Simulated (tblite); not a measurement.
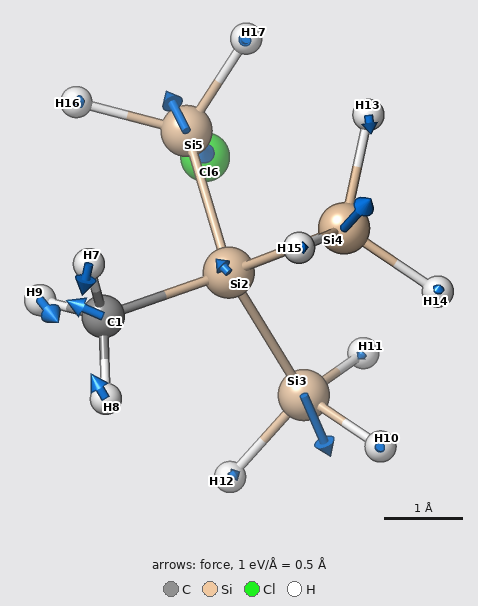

Starting geometry of CH₁₁ClSi₄ with the computed forces as blue arrows. The picture is a ball-and-stick view, seen from a free direction.

Level of theory: GFN2-xTB geometry optimisation, gas phase in tblite 0.8.0. 

What follows when this structure is relaxed?

Answer. It isn't relaxed: the largest force vector, on Si3, is 1.98 eV/Å. The final displacements have little in common with the starting forces (cosine between the two patterns 0.20). The largest move after the best rigid fit is that of Cl6, 1.81 Å. By element the largest moves are Cl 1.81 Å, H 1.51 Å, Si 0.32 Å, C 0.26 Å. Among the contacts that change: Si2–Si3 2.218 → 2.348 Å, Si2–Si4 2.232 → 2.350 Å, Si2–Si5 2.250 → 2.341 Å, C1–Si2 1.875 → 1.922 Å. Among the angles between lasting bonds that change: Si3–Si2–Si4 106.2° → 113.0°, Si2–Si3–H10 106.5° → 112.6°, H11–Si3–H12 112.5° → 106.8°. Among other motions, groups turn about Si2–Si5 by about 70°, Si2–Si3 by about 40°, C1–Si2 by about 25°. The energy falls by 58.7 kJ/mol in 156 geometry steps.

Timing: the GFN2-xTB geometry optimisation behind this (17 atoms in its input) took 1.4 s on one thread of Arm Neoverse V2, with a peak memory of 0.24 GiB. The host was shared with other jobs, which can slow a run.
